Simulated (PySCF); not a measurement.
EPR calculation, with input and output: C$_{4}$H$_{5}$SSe

System: C$_{4}$H$_{5}$SSe, multiplicity 2.
Method: UKS B3LYP, def2-TZVP-core on Se, pcH-1 on C H S, non-relativistic, mean-field spin-orbit, GIAO (PySCF 2.14.0).

It belongs to a series of runs on one base structure; here: H removed from sp2 C.

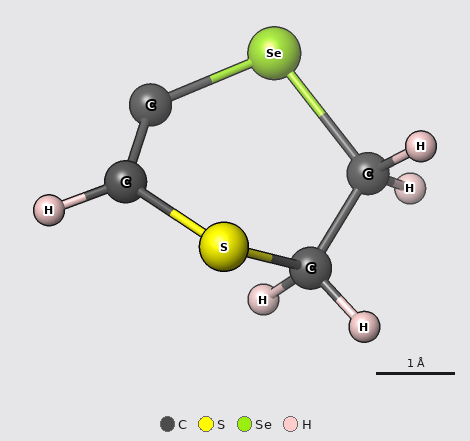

*The structure as given in the input (ball-and-stick view, seen at a tilt).*

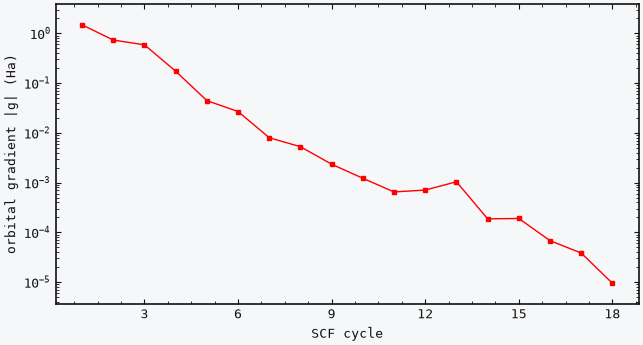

*Convergence of the self-consistent field: orbital gradient |g| against the SCF cycle.*

All cycles printed in the log are drawn one after another.

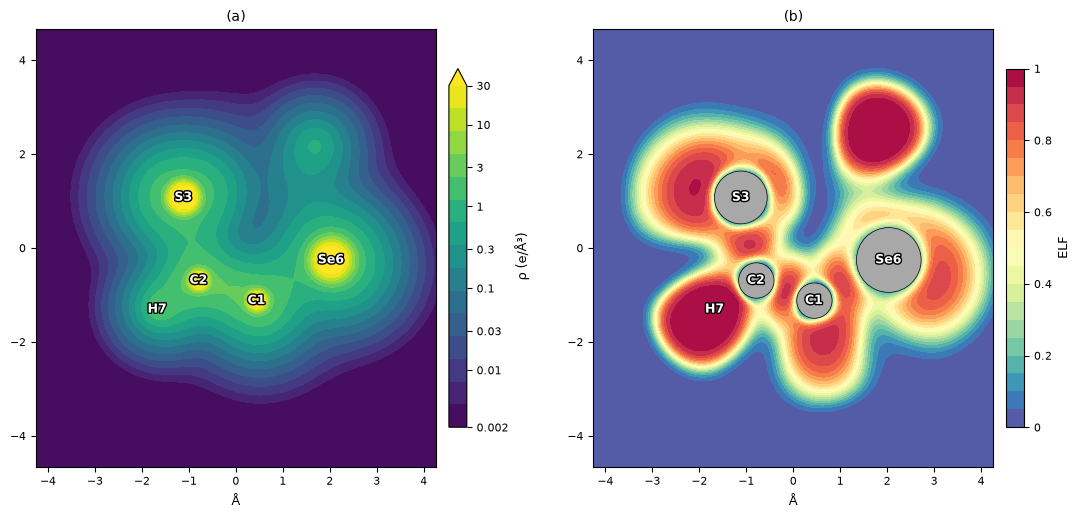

*(a) total electron density; (b) electron localisation function on the plane of atoms C1, C2 and S3. Grey discs, where drawn, cover atomic cores.*

C–C (1.31 Å): ρ is about 2.4 e/Å³ halfway; the ELF peaks at about 0.90 between the atoms (a double or triple bond). C–Se (1.81 Å): ρ at the midpoint is about 1.2 e/Å³; the ELF peaks at about 0.90 between the atoms, which marks a shared electron pair.

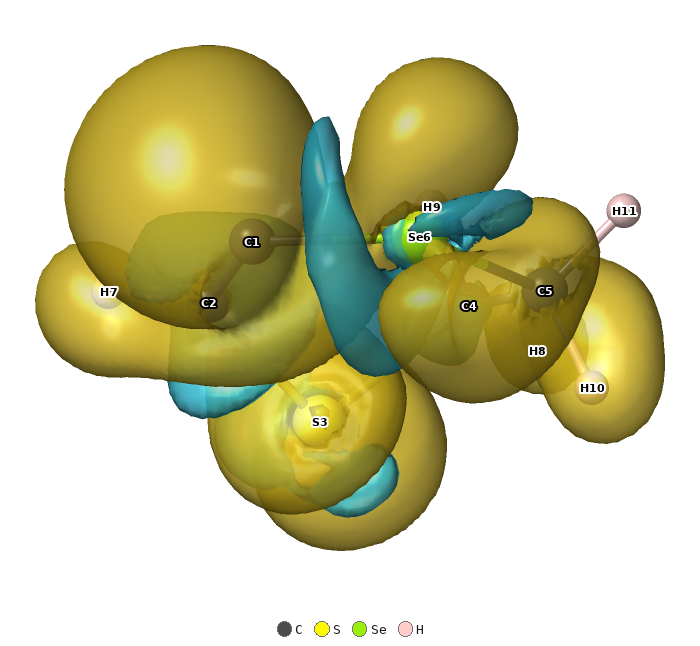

*Isosurfaces of the spin density (α minus β) at +0.004 (yellow) and −0.004 e/Å³ (cyan), seen from the side.*

The unpaired spin (1 electron) lies mostly on C1 (about 0.6), Se6 (about 0.1) and S3 (about 0.1), in electrons by Hirshfeld's partition.

The input and output of the run follow.

**Input file**
```
{"job": {"kind": "epr", "basis": "pcH-1"}, "charge": 0, "multiplicity": 2}
C      1.500311     1.309335    -0.007132
C      1.916167     0.119758    -0.359064
S      0.763214    -1.044927    -1.101070
C     -0.528105    -0.869045     0.195127
C     -1.322793     0.406099     0.106136
Se    -0.155466     2.046740     0.050715
H      2.923230    -0.246256    -0.277531
H     -1.181770    -1.730182     0.051819
H     -0.020900    -0.954288     1.157759
H     -1.909174     0.450848    -0.813169
H     -1.979290     0.514587     0.970447
```

The first line tells a small driver script what to run in PySCF; the rest is the geometry in Å.

Run as:
```bash
OMP_NUM_THREADS=1 python <driver script> task.json out
```

**The program's output**
```
UKS, coarse grid
  cycle   1  E = -2955.07706244  |g| = 1.48e+00
  cycle   2  E = -2955.02453273  |g| = 7.32e-01
  cycle   3  E = -2954.99417151  |g| = 5.87e-01
  cycle   4  E = -2955.13019083  |g| = 1.73e-01
  cycle   5  E = -2955.14629088  |g| = 4.44e-02
  cycle   6  E = -2955.14722391  |g| = 2.68e-02
  cycle   7  E = -2955.14769229  |g| = 7.98e-03
  cycle   8  E = -2955.14775612  |g| = 5.26e-03
  cycle   9  E = -2955.14779989  |g| = 2.34e-03
  cycle  10  E = -2955.14781136  |g| = 1.22e-03
  cycle  11  E = -2955.14781498  |g| = 6.49e-04
UKS, final grid
  cycle   1  E = -2955.14784572  |g| = 7.07e-04
  cycle   2  E = -2955.14784575  |g| = 1.04e-03
  cycle   3  E = -2955.14784635  |g| = 1.87e-04
  cycle   4  E = -2955.14784647  |g| = 1.90e-04
  cycle   5  E = -2955.14784655  |g| = 6.82e-05
  cycle   6  E = -2955.14784655  |g| = 3.84e-05
  cycle   7  E = -2955.14784656  |g| = 9.49e-06
E = -2955.14784656 Eh   <S^2> = 0.7568 (exact 0.7500)
g shifts (ppm)      1          2          3
  rmc          -188       -188       -188
  gc            -28         30         -0
  oz_so       -5841       2763      16632
  total       -6045       2608      16456
hyperfine (MHz)  atom isotope    a_iso     a_fc   dipolar eigenvalues
    0   13C     318.13     317.81    -62.66    -52.89    115.55
    1   13C      21.90      21.89     -8.67     -4.04     12.71
    2   33S      10.21       9.96    -16.68    -13.48     30.16
    3   13C      -6.97      -7.03     -1.11     -0.57      1.68
    4   13C       9.00       8.81     -6.53     -5.62     12.15
    5  77Se     224.59     228.59    -70.71    -57.99    128.70
    6    1H      42.95      43.00     -7.16     -3.02     10.18
    7    1H      23.67      23.66     -1.69     -0.55      2.24
    8    1H       1.80       1.77     -2.05     -1.37      3.41
    9    1H      20.42      20.42     -3.63      0.43      3.21
   10    1H      -4.67      -4.71     -3.48     -1.12      4.60
```

**Summary**

| quantity | value |
| --- | --- |
| outcome | converged |
| total energy | −2955.147847 hartree |
| ⟨S²⟩ | 0.757 |
| isotropic g | 2.0067 |
| hardware | 1 CPU thread, shared host |
| wall time | 2.3 min |
| peak memory | 1.1 GiB |

Hardware used: one thread of Arm Neoverse V1. The machine was shared with other jobs.
